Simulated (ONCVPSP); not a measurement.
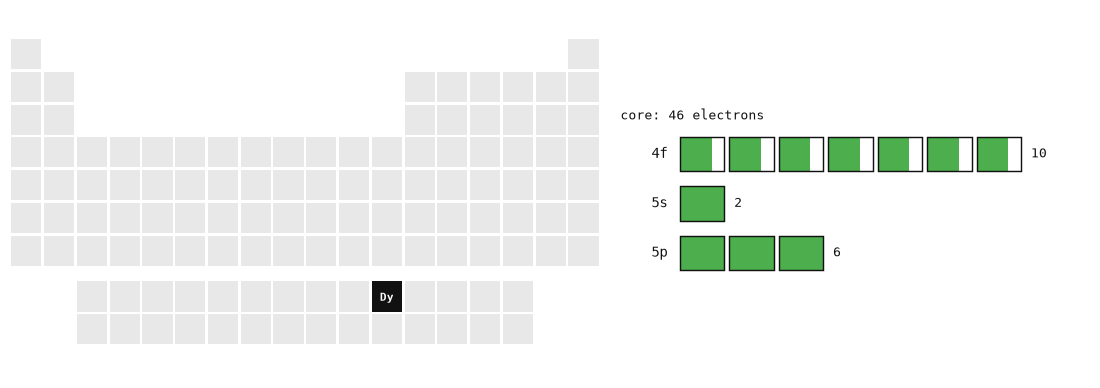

*Left, the place of dysprosium in the periodic table; right, the valence shells of the reference configuration: a box for each of the 2l + 1 orbitals, shaded by the share of the shell that is filled, with the electron count at the right.*

## Dy: pseudopotential generation

System: dysprosium (Dy, Z = 66), core [Kr] 4d10, reference valence 4f10 5s2 5p6 (an ion of charge +2), valence charge 20.
Method: ONCV potential, LDA (Perdew-Wang 92), scalar-relativistic, made with ONCVPSP 4.0.1.

Input:
```
# ATOM AND REFERENCE CONFIGURATION
# atsym  z   nc   nv     iexc    psfile
  Dy 66.00    9    3  -001012      upf
#
#   n    l    f
    1    0    2.00
    2    0    2.00
    2    1    6.00
    3    0    2.00
    3    1    6.00
    3    2   10.00
    4    0    2.00
    4    1    6.00
    4    2   10.00
    4    3   10.00
    5    0    2.00
    5    1    6.00
#
# PSEUDOPOTENTIAL AND OPTIMIZATION
# lmax
    3
#
#   l,   rc,      ep,       ncon, nbas, qcut
    0    2.10    0.00    4    8    6.20
    1    2.10    0.00    3    7    7.40
    2    2.15    0.46    5   10    4.20
    3    1.40    0.00    4    9   13.30
#
# LOCAL POTENTIAL
# lloc, lpopt,  rc(5),   dvloc0
    4    5    0.90    0.00
#
# VANDERBILT-KLEINMAN-BYLANDER PROJECTORs
# l, nproj, debl
    0    2    1.60
    1    3    1.60
    2    1    1.10
    3    2    1.90
#
# MODEL CORE CHARGE
# icmod, fcfact, rcfact
    0    0.00    0.00
#
# LOG DERIVATIVE ANALYSIS
# epsh1, epsh2, depsh
   -4.00    5.00    0.02
#
# OUTPUT GRID
# rlmax, drl
    6.00    0.01
#
# TEST CONFIGURATIONS
# ncnf
    4
# nvcnf
#   n    l    f
    4
    4    3   10.00
    5    0    2.00
    5    1    6.00
    6    0    2.00
#
    4
    4    3   10.00
    5    0    2.00
    5    1    6.00
    6    0    1.00
#
    3
    4    3    9.00
    5    0    2.00
    5    1    6.00
#
    5
    4    3   10.00
    5    0    2.00
    5    1    6.00
    5    2    0.50
    6    0    1.50
#
```

Hardware: 1 CPU thread, shared host.

Command:
```bash
oncvpsp.x < Dy.dat > Dy.out
```

The program's output (extracts):
```
ONCVPSP  (Optimized Norm-Conservinng Vanderbilt PSeudopotential)
scalar-relativistic version 4.0.1

#   n    l    f        energy (Ha)
    1    0    2.00    -1.9707757E+03
    2    0    2.00    -3.2865075E+02
    2    1    6.00    -2.9178259E+02
    3    0    2.00    -7.3532441E+01
    3    1    6.00    -6.2215499E+01
    3    2   10.00    -4.7635437E+01
    4    0    2.00    -1.4936201E+01
    4    1    6.00    -1.1209115E+01
    4    2   10.00    -6.1338717E+00
    4    3   10.00    -6.3887193E-01
    5    0    2.00    -2.3260054E+00
    5    1    6.00    -1.4560070E+00

Reference configufation results
  iterations    30
  all-electron total energy (Ha)   -1.21486820D+04

Begin loop to  construct optimized pseudo wave functions
and semi-local pseudopoentials for all angular momenta

WARNING wellstate: moderately localized bound state found for n= 6 l=  0
WARNING scattering state with energy  0.05000000
WARNING will be used for the first projector

   Wellstate for l =  0  n =  7
     eigenvalue =   0.0500
     asymptotic potential =   0.5500
     half-point radius =  5.6914

Calculating optimized projector #   1

 for l=   0

    Fraction of norm inside rc  0.951943
    Optimizing pswf for qcut=   6.21 a_B^-1,  ecut=  19.26 Ha
    Residual kinetic energy error=  6.31D-07 Ha

    Energy error per electron        Cutoff
         Ha          eV             Ha
         0.01000     0.27211        9.14
         0.00100     0.02721       12.61
         0.00010     0.00272       15.26
         0.00001     0.00027       17.00

Calculating optimized projector #   2

 for l=   0

    Fraction of norm inside rc  0.073098
    Optimizing pswf for qcut=   6.21 a_B^-1,  ecut=  19.26 Ha
    Residual kinetic energy error=  1.69D-06 Ha

    Energy error per electron        Cutoff
         Ha          eV             Ha
         0.01000     0.27211        7.52
         0.00100     0.02721       12.07
         0.00010     0.00272       15.28
         0.00001     0.00027       17.48

   Wellstate for l =  1  n =  7
     eigenvalue =   0.1440
     asymptotic potential =   0.6440
     half-point radius =  6.4250

   Wellstate for l =  1  n =  8
     eigenvalue =   1.7440
     asymptotic potential =   2.2440
     half-point radius =  4.5077

Calculating optimized projector #   1

 for l=   1

    Fraction of norm inside rc  0.859605
    Optimizing pswf for qcut=   7.40 a_B^-1,  ecut=  27.35 Ha
    Residual kinetic energy error=  5.50D-08 Ha

    Energy error per electron        Cutoff
         Ha          eV             Ha
         0.01000     0.27211        5.82
         0.00100     0.02721       14.63
         0.00010     0.00272       18.70
         0.00001     0.00027       21.75

Calculating optimized projector #   2

 for l=   1

    Fraction of norm inside rc  0.054732
    Optimizing pswf for qcut=   7.40 a_B^-1,  ecut=  27.35 Ha
    Residual kinetic energy error=  2.35D-08 Ha

    Energy error per electron        Cutoff
         Ha          eV             Ha
         0.01000     0.27211        4.83
         0.00100     0.02721       12.07
         0.00010     0.00272       17.53
         0.00001     0.00027       21.16

Calculating optimized projector #   3

 for l=   1

    Fraction of norm inside rc  0.084980
    Optimizing pswf for qcut=   7.40 a_B^-1,  ecut=  27.35 Ha
    Residual kinetic energy error=  1.76D-07 Ha

    Energy error per electron        Cutoff
         Ha          eV             Ha
         0.01000     0.27211        6.07
         0.00100     0.02721       15.68
         0.00010     0.00272       20.02
         0.00001     0.00027       23.17

WARNING wellstate: moderately localized bound state found for n= 5 l=  2
WARNING scattering state with energy  0.05000000
WARNING will be used for the first projector

   Wellstate for l =  2  n =  6
     eigenvalue =   0.0500
     asymptotic potential =   0.5500
     half-point radius =  5.2819

Calculating optimized projector #   1

 for l=   2

    Fraction of norm inside rc  0.166998
    Optimizing pswf for qcut=   4.21 a_B^-1,  ecut=   8.85 Ha
    Residual kinetic energy error=  7.37D-04 Ha

    Energy error per electron        Cutoff
         Ha          eV             Ha
         0.01000     0.27211        6.11
         0.00100     0.02721        8.61
         0.00010     0.00272       17.28
         0.00001     0.00027       70.50

   Wellstate for l =  3  n =  6
     eigenvalue =   1.2611
     asymptotic potential =   1.7611
     half-point radius =  3.8807

Calculating optimized projector #   1

 for l=   3

    Fraction of norm inside rc  0.874186
    Optimizing pswf for qcut=  13.31 a_B^-1,  ecut=  88.61 Ha
    Residual kinetic energy error=  1.66D-06 Ha

    Energy error per electron        Cutoff
         Ha          eV             Ha
         0.01000     0.27211       62.68
         0.00100     0.02721       71.46
         0.00010     0.00272       78.38
         0.00001     0.00027       83.73

Calculating optimized projector #   2

 for l=   3

    Fraction of norm inside rc  0.048228
    Optimizing pswf for qcut=  13.31 a_B^-1,  ecut=  88.61 Ha
    Residual kinetic energy error=  1.65D-06 Ha

    Energy error per electron        Cutoff
         Ha          eV             Ha
         0.01000     0.27211       56.57
         0.00100     0.02721       68.27
         0.00010     0.00272       76.95
         0.00001     0.00027       83.53

Construct Vanderbilt / Kleinmman-Bylander projectors

B matrix Hermiticity error, ll=   0
   1   2   -2.1089E-04

  Orthonormal projector coefficients  1.7580E+01  1.3219E+00

B matrix Hermiticity error, ll=   1
   1   2   -1.2006E-04
   1   3    2.5514E-04
   2   3    5.4946E-05

  Orthonormal projector coefficients  1.6305E+01  2.2692E+00  1.9425E-01

B matrix Hermiticity error, ll=   3
   1   2   -2.9489E-04

  Orthonormal projector coefficients -1.0825E+01 -4.7586E+00

Pseudoatom total energy -141.670468

Diagnostic tests using Vanderbilt-Kleinman-Bylander pseudopotentials
  1 or more projectors used as specified by nproj input data

   l    rcore       rmatch      e in        delta e   norm test  slope test

   0   2.1124851   2.1766247  -2.3260054   0.0000014   1.0001512   1.0001451
   0   2.1124851   2.1766247   0.0500000   0.0000138   1.0001647   1.0001647

   1   2.1124851   2.1766247  -1.4560070  -0.0000019   1.0001086   1.0001152
   1   2.1124851   2.1766247   0.1439930   0.0000188   1.0002332   1.0002332
   1   2.1124851   2.1766247   1.7439930   0.0000500   1.0002598   1.0002598

   2   2.1507385   2.2160395   0.0500000   0.0000010   1.0000013   1.0000013

   3   1.4064716   1.4491751  -0.6388719  -0.0000002   1.0002885   1.0002807
   3   1.4064716   1.4491751   1.2611281   0.0000674   1.0003949   1.0003949

 Testing for bound ghosts
   n   l    E NL Schr. Eq   E Basis Diag.   E Cutoff

       0                       -8.580283     59.28  WARNING - GHOST(-)
   1   0       -2.326004       -2.325998     59.28

   2   1       -1.456009       -1.456000     68.03

   3   2       -0.506373       -0.503807     96.67

   4   3       -0.638872       -0.637770    249.73

 Testing for highly-localized positive-energy ghosts
       l    <radius>/rc     E Basis Diag.   E Cutoff

       1        0.211570        4.751046     68.03  WARNING - GHOST(+)

Test configuration 0

   n   l     f        eae           eps        diff
   1   0  2.0000-1970.77569279
   2   0  2.0000 -328.65075256
   2   1  6.0000 -291.78258636
   3   0  2.0000  -73.53244132
   3   1  6.0000  -62.21549947
   3   2 10.0000  -47.63543705
   4   0  2.0000  -14.93620074
   4   1  6.0000  -11.20911505
   4   2 10.0000   -6.13387174
   4   3 10.0000   -0.63887193   -0.63887217   -2.38D-07
   5   0  2.0000   -2.32600544   -2.32600408    1.36D-06
   5   1  6.0000   -1.45600704   -1.45600891   -1.88D-06

    Total energies and differences
      AE_ref= -1.21486820D+04  AE_tst= -1.21486820D+04  dif=  0.00D+00
      PS_ref= -1.41670468D+02  PS_tst= -1.41670468D+02  dif=  6.82D-13
      PSP excitation error= -6.82D-13

Test configuration 1

sratom123: lschfb convergence ERROR n,l,iter=   4   3   4
```

Outcome:

- outcome: ended with an error
- wall time: 4 s

What went wrong:

The generator stopped with the message “sratom123: lschfb convergence ERROR n,l,iter= 4 3 4”. In words: the all-electron bound-state solver failed for one shell. It was at work on the f channel when it stopped.
